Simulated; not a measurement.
## GaP: single-point calculation

- system: GaP (P6₃/mmc, 4 atoms in the cell)
- method: DFT, PBE, plane waves, PAW

The structure was built on a prototype by a generator. The run did not end well. The geometry comes from this level: r2SCAN. It belongs to a series of runs on one base structure; here: scf.eigensolver.kind = dense. Figures and captions count atoms from 1; the log counts them from 0 in places.

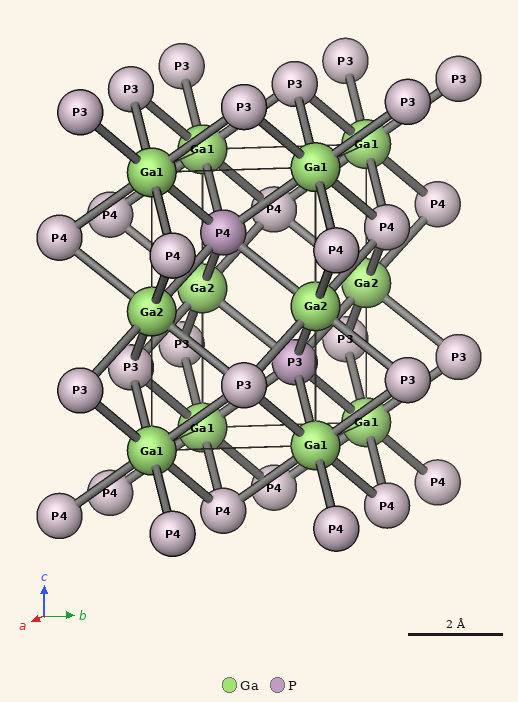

**Figure 1.** The structure (ball-and-stick view of the cell of the calculation, seen slightly off an axis; neighbours outside the cell are drawn fainter; atoms are numbered from 1 in the order of the input). An atom can appear more than once, as a periodic image. Near neighbours in the periodic cell (some may lie outside the picture): Ga has 6 P at 2.57 Å; P has 6 Ga at 2.57 Å.

Input:
```yaml
crystal:
  lattice:
    - [3.5965004571, 0.0, 0.0]
    - [-1.7982502286, 3.1146607606, 0.0]
    - [0.0, 0.0, 6.0305309388]
  atoms:
    - { symbol: Ga, position: [0.0, 0.0, 0.0] }
    - { symbol: Ga, position: [0.0, 0.0, 0.5] }
    - { symbol: P, position: [0.3333333333, 0.6666666667, 0.25] }
    - { symbol: P, position: [0.6666666667, 0.3333333333, 0.75] }
kpoints:
  mp_grid: { grid: [6, 6, 4] }
hamiltonian:
  xc: pbe
scf:
  occupations: { method: fermi_dirac, width: 0.02 }
  n_extra_bands: 5
  eigensolver: { kind: dense }
output:
  forces: true
  stress: true
  eigenvalues: true
```

Run on 4 threads of Arm Neoverse N1, 60 GiB of memory available, shared host.

Launch command:
```bash
dft run input.yaml --threads 4 --pin off --max-ram 3686MiB --backend cpu --events-out ev --progress --plain --runs-dir out
```

What the program printed:
```
scf.n_extra_bands = 5 over 18 filled bands (N_el = 36.0): the run solves 23 bands
Engine: dft, aarch64-unknown-linux-gnu
Pseudopotentials: kind: paw
Pseudopotential: Ga, paw, valence charge 13, recommended cutoff 420 eV (normal), Ga.paw
Pseudopotential: P, paw, valence charge 5, recommended cutoff 420 eV (normal), P.paw
Functional definition: PBE
  parameter kappa = 0.804
  parameter beta = 0.06672455060314922
  exchange = pbe_x(kappa = kappa, mu = beta*pi^2/3)
  correlation = pbe_c(beta = beta)
Crystal: 4 atoms, lattice volume = 67.553 Å³
Basis set: ecut = 420 eV, 1293 PW (Γ), exchange–correlation on 50×50×90 points (8 copies of the dense FFT grid, shifted against one another)
Bands: 23, of which v1, the nominal top of the filled ones, is band 18 counted from 1 (17 counted from 0)
Symmetry: 24 space group operations
Space group: P63/mmc (ITA 194), of the structure as read, at distance tolerance 4.1e-5 Å
k-points: 21 of 144
Non-local potential: Ga, projectors of the file, l = 0: 2, l = 1: 2, l = 2: 3, l = 3: 1
Non-local potential: P, projectors of the file, l = 0: 2, l = 1: 2, l = 2: 2
PAW form: soft (Blöchl's): semilocal exchange-correlation on the pseudo side does not see the compensation charge
PAW one-centre angular grid: Ga, 590 points (default); XC on 64 Gauss nodes
PAW one-centre angular grid: P, 110 points (default); XC on 64 Gauss nodes
Initial density: superposition of atomic densities (neutral atoms: chi_scale 0, normalization atom), corrected by the library's trained network
Initial wavefunctions: pseudopotential atomic-orbital guess
Eigensolver: Dense (21 Hₖ)
Functional: x = pbe(κ = 0.804, μ = 0.2195149727645171), c = pbe(β = 0.06672455060314922)
SCF iter   1: F=—  HF=-9077.306859 eV  |F-HF|=—  |Δ(HF+E_count)|=         —  Δρ=4.76e-3  dr2=1.96e-2  ethr=1.00e-1
preconditioner: auto → Kerker (q_TF=auto, 2.457 Å⁻¹)  [metal: Δε(μ)=0.046 eV  Ē_g=14.128 eV  σ=0.020 eV  W_gap=0.50  n_scr=22 (ndim 8)  ℏωp=27.1 eV  f_vac=0.000  D(μ)=3.35/eV (n_scr^D=34)]
SCF iter   2: F=—  HF=-9077.303061 eV  |F-HF|=—  |Δ(HF+E_count)|=   3.80e-3  Δρ=2.24e-3  dr2=4.54e-3  ethr=5.43e-5
SCF iter   3: F=—  HF=-9077.302169 eV  |F-HF|=—  |Δ(HF+E_count)|=   8.92e-4  Δρ=3.38e-4  dr2=5.38e-5  ethr=1.26e-5
SCF iter   4: F=—  HF=-9077.302192 eV  |F-HF|=—  |Δ(HF+E_count)|=   2.35e-5  Δρ=1.41e-4  dr2=1.08e-5  ethr=1.49e-7
```

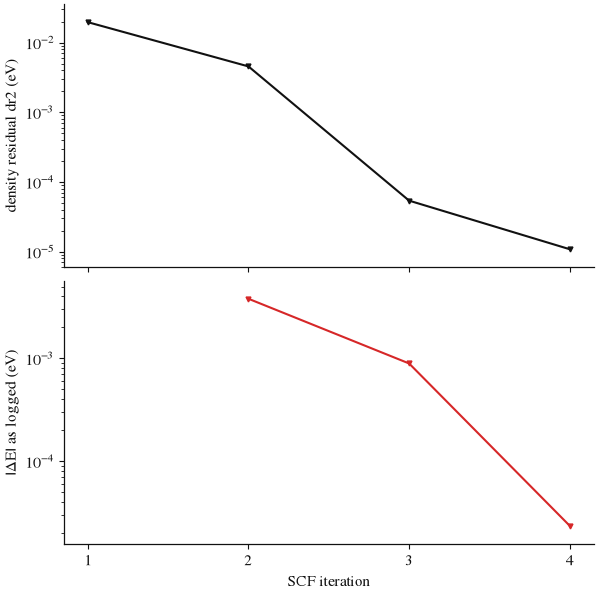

**Figure 2.** Convergence of the self-consistent field: density residual dr2 and size of the energy change against the SCF iteration. The run ended after 4 iterations.

```
Error: SIGTERM received: cancelled by the caller after 4 completed SCF iterations
```

What the run reported:

```json
{"quantity": "outcome", "value": "stopped at the time limit"}
{"quantity": "space group (tolerance 0.01 Å)", "value": "P6₃/mmc (194)"}
{"quantity": "wall time", "value": "65 s (CPU time 4 min)"}
{"quantity": "peak memory", "value": "1.4 GiB"}
```

Diagnosis:

Settings chosen away from the usual ones: scf.eigensolver.kind = dense. The run was cut off by its time limit, so the output is incomplete.
